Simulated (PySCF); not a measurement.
# What a change does: NMR shielding calculation on C₃H₉NSi

System: C₃H₉NSi.
Method of run A: GIAO PBE0/pcSseg-1 NMR shielding, non-relativistic, gas phase (PySCF 2.14.0).

The geometry comes from this level: GFN2-xTB. Text and figures count atoms from 1; the logs count them from 0 in places.

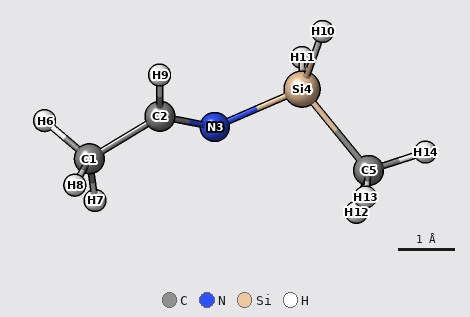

Fig. 1: The structure as given in the input (ball-and-stick view, seen at a tilt; atoms are numbered from 1 in the order of the input).

**Input, run A**
```
{"job": {"kind": "nmr", "xc": "PBE0", "basis": "pcSseg-1"}, "charge": 0, "multiplicity": 1}
C      2.631193     0.287657     0.040053
C      1.381921    -0.091959     0.757312
N      0.312382    -0.321726     0.152682
Si    -1.272494    -0.792790     0.621021
C     -2.421501     0.538287    -0.086818
H      3.388993    -0.478119     0.202924
H      2.440543     0.389452    -1.024149
H      3.017396     1.223959     0.439563
H      1.482306    -0.156080     1.850938
H     -1.526636    -0.945929     2.064069
H     -1.447749    -2.079874    -0.054832
H     -2.290842     0.631738    -1.160205
H     -2.236652     1.513380     0.354634
H     -3.459537     0.281530     0.100666
```

The first line tells a small driver script what to run in PySCF; the rest is the geometry in Å.

Launched with:
```bash
OMP_NUM_THREADS=1 python <driver script> task.json out
```

Hardware: 1 CPU thread, shared host.

**Output (run A)**
```
coarse grid: 11528 points
cycle   1  E = -463.5190360369  dE =  3.255e-01  |g| = 5.313e-01  |ddm| = 3.191e+00
cycle   2  E = -463.4265241901  dE =  9.251e-02  |g| = 8.303e-01  |ddm| = 1.311e+00
cycle   3  E = -463.5834405467  dE = -1.569e-01  |g| = 1.411e-01  |ddm| = 9.113e-01
cycle   4  E = -463.5878707756  dE = -4.430e-03  |g| = 2.768e-02  |ddm| = 1.131e-01
cycle   5  E = -463.5880548694  dE = -1.841e-04  |g| = 4.093e-03  |ddm| = 2.747e-02
cycle   6  E = -463.5880589350  dE = -4.066e-06  |g| = 1.519e-03  |ddm| = 5.423e-03
final grid: 104896 points
cycle   7  E = -463.6153553791  dE = -2.237e-05  |g| = 7.060e-03  |ddm| = 1.864e-02
cycle   8  E = -463.6153510011  dE =  4.378e-06  |g| = 8.233e-03  |ddm| = 1.335e-02
cycle   9  E = -463.6153679574  dE = -1.696e-05  |g| = 8.001e-04  |ddm| = 7.479e-03
cycle  10  E = -463.6153680742  dE = -1.168e-07  |g| = 3.361e-04  |ddm| = 8.235e-04
cycle  11  E = -463.6153680980  dE = -2.384e-08  |g| = 4.527e-05  |ddm| = 2.623e-04
cycle  12  E = -463.6153680985  dE = -4.567e-10  |g| = 1.278e-05  |ddm| = 6.137e-05
converged SCF energy = -463.6153680985

GIAO shielding tensors (ppm)
atom      isotropic    diamagn.    paramagn.     s11        s22        s33       span
  0 C      153.482     250.849     -97.366    134.937    137.275    188.236     53.299
  1 C       10.327     253.156    -242.830    -84.354     -9.049    124.383    208.736
  2 N     -116.661     332.689    -449.350   -448.861   -150.027    248.904    697.765
  3 Si     387.221     881.790    -494.569    346.564    380.299    434.799     88.235
  4 C      189.783     253.559     -63.777    181.649    190.470    197.229     15.581
  5 H       29.507      28.088       1.420     27.309     27.565     33.647      6.338
  6 H       29.606      30.511      -0.905     26.708     28.764     33.346      6.638
  7 H       29.541      28.948       0.592     27.386     27.768     33.467      6.081
  8 H       22.904      30.793      -7.889     20.881     23.350     24.481      3.600
  9 H       26.698      29.888      -3.190     23.747     25.069     31.280      7.533
 10 H       26.676      30.168      -3.492     23.949     25.067     31.014      7.065
 11 H       30.992      31.836      -0.844     27.032     28.212     37.732     10.700
 12 H       31.489      31.733      -0.244     27.536     28.941     37.991     10.455
 13 H       31.768      28.626       3.142     27.856     28.234     39.215     11.359
```

For run B the input was changed thus:
```diff
-"basis": "pcSseg-1"
+"basis": "pcseg-1"
+"pop": true
```

What does this change do to the results?

The total energy of run B is 10.8 kcal/mol higher, which measures the change of settings and not a stability. Of all shieldings, the largest change is that of N3, by +21.2 ppm. The number of SCF iterations is the same. The basis functions go from 137 to 119.

**Output (run B)**
```
coarse grid: 11528 points
cycle   1  E = -463.5113630461  dE =  3.222e-01  |g| = 4.864e-01  |ddm| = 3.527e+00
cycle   2  E = -463.4331244367  dE =  7.824e-02  |g| = 7.609e-01  |ddm| = 1.334e+00
cycle   3  E = -463.5669462796  dE = -1.338e-01  |g| = 1.266e-01  |ddm| = 8.881e-01
cycle   4  E = -463.5706087417  dE = -3.662e-03  |g| = 2.675e-02  |ddm| = 1.214e-01
cycle   5  E = -463.5707855987  dE = -1.769e-04  |g| = 3.638e-03  |ddm| = 2.916e-02
cycle   6  E = -463.5707890219  dE = -3.423e-06  |g| = 1.521e-03  |ddm| = 5.431e-03
final grid: 104896 points
cycle   7  E = -463.5981286453  dE = -1.989e-05  |g| = 6.732e-03  |ddm| = 1.961e-02
cycle   8  E = -463.5981245669  dE =  4.078e-06  |g| = 7.868e-03  |ddm| = 1.407e-02
cycle   9  E = -463.5981406133  dE = -1.605e-05  |g| = 7.332e-04  |ddm| = 7.938e-03
cycle  10  E = -463.5981407233  dE = -1.100e-07  |g| = 2.626e-04  |ddm| = 8.357e-04
cycle  11  E = -463.5981407383  dE = -1.498e-08  |g| = 4.090e-05  |ddm| = 2.566e-04
cycle  12  E = -463.5981407387  dE = -4.649e-10  |g| = 1.236e-05  |ddm| = 6.519e-05
converged SCF energy = -463.5981407387

GIAO shielding tensors (ppm)
atom      isotropic    diamagn.    paramagn.     s11        s22        s33       span
  0 C      163.114     250.868     -87.755    145.208    145.762    198.370     53.162
  1 C       20.626     254.027    -233.401    -69.004     -3.730    134.613    203.617
  2 N      -95.451     329.530    -424.980   -409.503   -127.606    250.757    660.260
  3 Si     379.224     882.510    -503.286    336.406    375.244    426.021     89.615
  4 C      198.900     251.594     -52.694    190.173    200.419    206.108     15.936
  5 H       29.591      28.065       1.525     27.364     27.723     33.685      6.321
  6 H       29.640      30.412      -0.772     26.748     28.823     33.350      6.602
  7 H       29.627      28.896       0.731     27.433     27.936     33.512      6.079
  8 H       23.079      31.022      -7.943     20.994     23.420     24.822      3.828
  9 H       26.900      30.232      -3.331     23.898     25.261     31.542      7.644
 10 H       26.858      30.578      -3.721     24.113     25.204     31.256      7.143
 11 H       31.065      31.397      -0.332     26.928     28.316     37.952     11.025
 12 H       31.564      31.305       0.259     27.421     29.094     38.177     10.756
 13 H       31.822      28.669       3.153     27.741     28.335     39.389     11.648
```

**The two runs side by side**

```tsv
quantity	run A	run B
outcome	converged	converged
total energy (hartree)	−463.615368	−463.598141
HOMO (eV)	−6.76	−6.76
LUMO (eV)	−0.35	−0.34
dipole moment (D)	1.47	1.47
shielding of C1 (ppm)	153.5	163.1
shielding of C2 (ppm)	10.3	20.6
shielding of N3 (ppm)	−116.7	−95.5
shielding of Si4 (ppm)	387.2	379.2
shielding of C5 (ppm)	189.8	198.9
shielding of H10 (ppm)	26.7	26.9
shielding of H11 (ppm)	26.7	26.9
SCF iterations	12	12
basis functions	137	119
wall time (shared host)	20 s	15 s
```

Hardware used for the timed runs behind this: one thread of Arm Neoverse N1. The machines were shared with other jobs.
